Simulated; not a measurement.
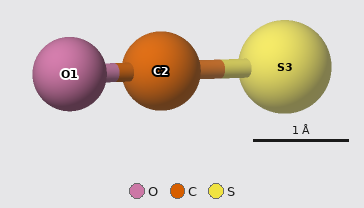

Fig. 1: The starting structure (ball-and-stick view, seen at a tilt; atoms are numbered from 1 in the order of the input).

**Run report: COS, geometry relaxation**

The run: geometry relaxation of COS. Method and program: HF/STO-3G, RHF.

The geometry comes from this level: PBE0-D4/def2-TZVP. Figures and captions count atoms from 1; the log counts them from 0 in places.

Output:
```
The last accepted step is kept in runs//last_step.txt (removed where the run ends without a failure and the disk answers)
Functional definition: HF
  name "HF"
  exchange = exact_x
  correlation = 0
256 factors; integrals over basis functions are off by at most 7.9e-6 eV
mean field evaluation 1: about -13722.2511 eV, gradient 3.4e1 eV
mean field evaluation 2: about -13722.2721 eV, gradient 3.4e1 eV
mean field evaluation 4: about -13725.4834 eV, gradient 1.3e0 eV
mean field evaluation 8: about -13725.4923 eV, gradient 5.1e-2 eV
mean field -13725.49230125 eV, -504.4025385981 hartree, gradient 4.8e-5 eV, S^2 0.000000; 0 other end points of the search recorded, 0 dependent functions left out
the calculation of the forces begins
reference -13725.49230125 eV, -504.4025385981 hartree; 15, 15 occupied and 4, 4 virtual orbitals, 256 factors
relax step   1: F+E_penalty+E_count = -13725.49230125 eV  Δ(F+E_penalty+E_count) = +0.000e0 eV  max|allowed force component| = 2.537e0 eV/Å  Δτ_max = 0.0000 Å  (25 SCF iters, accepted)
these checks for a lower state are left out or cut short: starts, cluster_reference, orbital_swaps, neighbouring_geometries, increment
256 factors; integrals over basis functions are off by at most 8.3e-6 eV
mean field evaluation 16: about -13725.5282 eV, gradient 3.7e-4 eV
mean field -13725.52820893 eV, -504.4038581810 hartree, gradient 2.1e-5 eV, S^2 0.000000; 0 other end points of the search recorded, 0 dependent functions left out
the calculation of the forces begins
reference -13725.52820893 eV, -504.4038581810 hartree; 15, 15 occupied and 4, 4 virtual orbitals, 256 factors
relax step   2: F+E_penalty+E_count = -13725.52820893 eV  Δ(F+E_penalty+E_count) = -3.591e-2 eV  max|allowed force component| = 3.303e-1 eV/Å  Δτ_max = 0.0164 Å  (28 SCF iters, accepted)
these checks for a lower state are left out or cut short: starts, cluster_reference, orbital_swaps, neighbouring_geometries, increment
256 factors; integrals over basis functions are off by at most 8.3e-6 eV
mean field -13725.52978634 eV, -504.4039161497 hartree, gradient 2.1e-5 eV, S^2 0.000000; 0 other end points of the search recorded, 0 dependent functions left out
the calculation of the forces begins
reference -13725.52978634 eV, -504.4039161497 hartree; 15, 15 occupied and 4, 4 virtual orbitals, 256 factors
relax step   3: F+E_penalty+E_count = -13725.52978634 eV  Δ(F+E_penalty+E_count) = -1.577e-3 eV  max|allowed force component| = 5.833e-2 eV/Å  Δτ_max = 0.0036 Å  (30 SCF iters, accepted)
these checks for a lower state are left out or cut short: starts, cluster_reference, orbital_swaps, neighbouring_geometries, increment
256 factors; integrals over basis functions are off by at most 8.3e-6 eV
mean field evaluation 32: about -13725.5298 eV, gradient 3.5e-4 eV
mean field -13725.52984525 eV, -504.4039183147 hartree, gradient 2.1e-5 eV, S^2 0.000000; 0 other end points of the search recorded, 0 dependent functions left out
the calculation of the forces begins
reference -13725.52984525 eV, -504.4039183147 hartree; 15, 15 occupied and 4, 4 virtual orbitals, 256 factors
relax step   4: F+E_penalty+E_count = -13725.52984525 eV  Δ(F+E_penalty+E_count) = -5.891e-5 eV  max|allowed force component| = 3.365e-3 eV/Å  Δτ_max = 0.0010 Å  (31 SCF iters, accepted)
these checks for a lower state are left out or cut short: starts, cluster_reference, orbital_swaps, neighbouring_geometries, increment
256 factors; integrals over basis functions are off by at most 8.3e-6 eV
mean field -13725.52984531 eV, -504.4039183169 hartree, gradient 2.1e-5 eV, S^2 0.000000; 0 other end points of the search recorded, 0 dependent functions left out
the calculation of the forces begins
reference -13725.52984531 eV, -504.4039183169 hartree; 15, 15 occupied and 4, 4 virtual orbitals, 256 factors
relax step   5: F+E_penalty+E_count = -13725.52984531 eV  Δ(F+E_penalty+E_count) = -6.102e-8 eV  max|allowed force component| = 5.548e-4 eV/Å  Δτ_max = 0.0000 Å  (31 SCF iters, accepted)
```

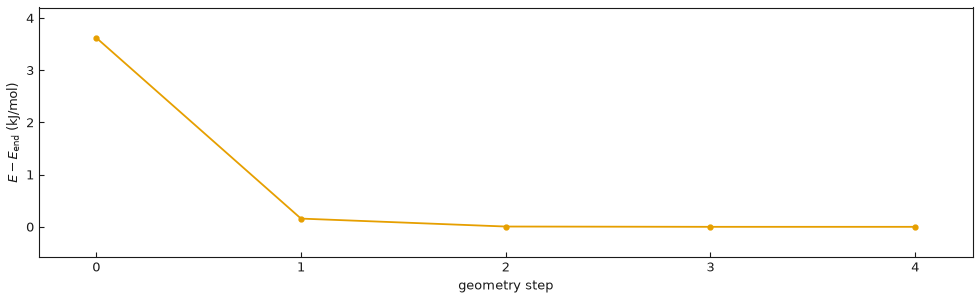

Fig. 2: Progress of the relaxation, step by step (the first geometry is step 0 here and step 1 in the log). The atom that moves furthest after the best rigid fit is O1 (0.012 Å). By element the largest moves are O 0.012 Å, C 0.011 Å, S 0.001 Å. Among the contacts that change: O1–C2 1.152 → 1.176 Å, C2–S3 1.558 → 1.548 Å. After 4 geometry steps the energy has fallen by 3.62 kJ/mol. Largest force component: 2.5 eV/Å at the start, 0.00056 eV/Å at the end. (Atoms are counted from 1 in the order of the input.)

```
256 factors; integrals over basis functions are off by at most 8.3e-6 eV
mean field -13725.52984531 eV, -504.4039183169 hartree, gradient 2.1e-5 eV, S^2 0.000000; 1 other end points of the search recorded, 0 dependent functions left out
the calculation of the forces begins
reference -13725.52984531 eV, -504.4039183169 hartree; 15, 15 occupied and 4, 4 virtual orbitals, 256 factors
Total energy: -13725.52984531 eV, -504.4039183169 hartree
Atom 0 at     0.930851     0.690985     0.587745 Å, force    -0.000342    -0.000282    -0.000217 eV/Å
Atom 1 at     0.088898     0.065984     0.056129 Å, force     0.000555     0.000460     0.000352 eV/Å
Atom 2 at    -1.019740    -0.756969    -0.643874 Å, force    -0.000212    -0.000179    -0.000135 eV/Å
Dipole moment:    -0.037533    -0.027863    -0.023699 e Å
```

Trajectory as extended XYZ (Å, eV, eV/Å), 5 frames, from step=1 to step=5:
```
3
Properties=species:S:1:pos:R:3:forces:R:3 step=1 energy=-13725.49230
O     0.9220    0.6844    0.5821    2.2429   1.6649   1.4162
C     0.0967    0.0718    0.0611   -2.5369  -1.8831  -1.6018
S    -1.0187   -0.7562   -0.6432    0.2939   0.2181   0.1856
3
Properties=species:S:1:pos:R:3:forces:R:3 step=2 energy=-13725.52821
O     0.9337    0.6931    0.5896   -0.3303  -0.2453  -0.2086
C     0.0893    0.0663    0.0564    0.0999   0.0742   0.0631
S    -1.0230   -0.7594   -0.6460    0.2304   0.1710   0.1455
3
Properties=species:S:1:pos:R:3:forces:R:3 step=3 energy=-13725.52979
O     0.9313    0.6913    0.5880   -0.0244  -0.0181  -0.0154
C     0.0892    0.0662    0.0563   -0.0339  -0.0251  -0.0214
S    -1.0204   -0.7575   -0.6443    0.0583   0.0433   0.0368
3
Properties=species:S:1:pos:R:3:forces:R:3 step=4 energy=-13725.52984
O     0.9308    0.6910    0.5877    0.0022   0.0016   0.0014
C     0.0889    0.0660    0.0561   -0.0034  -0.0024  -0.0021
S    -1.0197   -0.7570   -0.6439    0.0012   0.0009   0.0008
3
Properties=species:S:1:pos:R:3:forces:R:3 step=5 energy=-13725.52984
O     0.9309    0.6910    0.5877   -0.0003  -0.0003  -0.0002
C     0.0889    0.0660    0.0561    0.0006   0.0005   0.0004
S    -1.0197   -0.7570   -0.6439   -0.0002  -0.0002  -0.0001
```

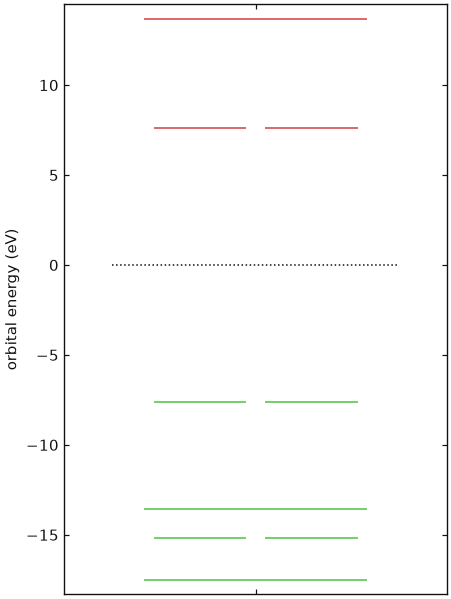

Fig. 3: Orbital energies near the frontier; the dotted line parts filled from empty levels, and levels within 0.02 eV of each other stand side by side. Highest filled −7.62 eV, lowest empty 7.60 eV, 15.22 eV apart.

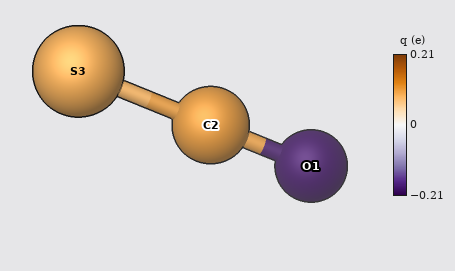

Fig. 4: Mulliken charges, as the colour of each atom (ball-and-stick view, seen at an oblique angle; atoms are numbered from 1 in the order of the input). By element: O −0.20, C +0.11 and S +0.09 e.

This output came from the following input.

Input:
```yaml
basis:
  gaussian:
    orbitals: STO-3G
crystal:
  periodic: [false, false, false]
  atoms:
    - {symbol: O, position_ang: [0.921990, 0.684410, 0.582150]}
    - {symbol: C, position_ang: [0.096740, 0.071800, 0.061080]}
    - {symbol: S, position_ang: [-1.018720, -0.756210, -0.643230]}
output: {orbitals: {seedname: orbitals}}
relax:
  f_tol: 0.002
hamiltonian:
  xc: hf
```

Launch command:
```bash
dft run run.yaml --threads 1 --pin off --max-ram 3480MiB --events-out events.jsonl --progress --plain --runs-dir runs
```

Summary:

- outcome: converged
- total energy: −504.403918 hartree
- basis functions: 19
- largest force: 0.001 eV/Å
- SCF solution under orbital rotations: stable
- HOMO: −7.62 eV
- LUMO: 7.60 eV
- dipole moment: 0.25 D
- hardware: 1 thread of Arm Neoverse V1, 24 GiB of memory available, shared host
- wall time: 1.2 s
- peak memory: 0.085 GiB
